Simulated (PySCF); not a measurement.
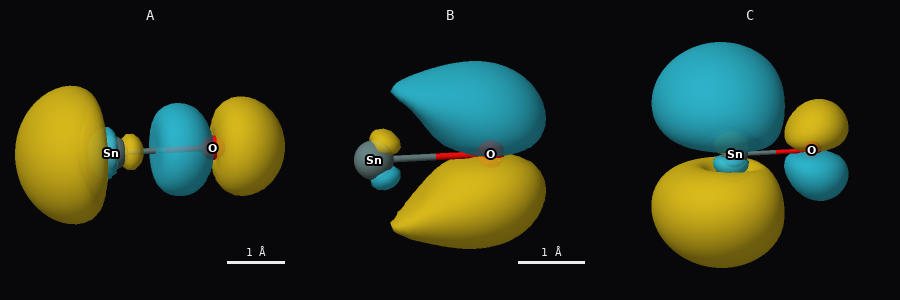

Figure. SnO. Three frontier orbitals, each drawn at the value that holds 80 % of its norm (yellow and cyan are the two phases), in no order; of a degenerate pair one member is drawn.

Core potentials replace the inner electrons of Sn.

Level of theory: PBE0/def2-SVPD, non-relativistic Hamiltonian with scalar-relativistic core potentials where named, at a bond length of 1.851 Å (PySCF 2.14.0).

Q: Name the orbitals and rank them from lowest to highest energy.

A: Orbital B: π, occupied, −7.89 eV; mainly on O (85 %).
Orbital A: σ, occupied, −7.80 eV; shared between the atoms (Sn 45 %, O 55 %).
Orbital C: π, empty, −2.42 eV; mainly on Sn (90 %).
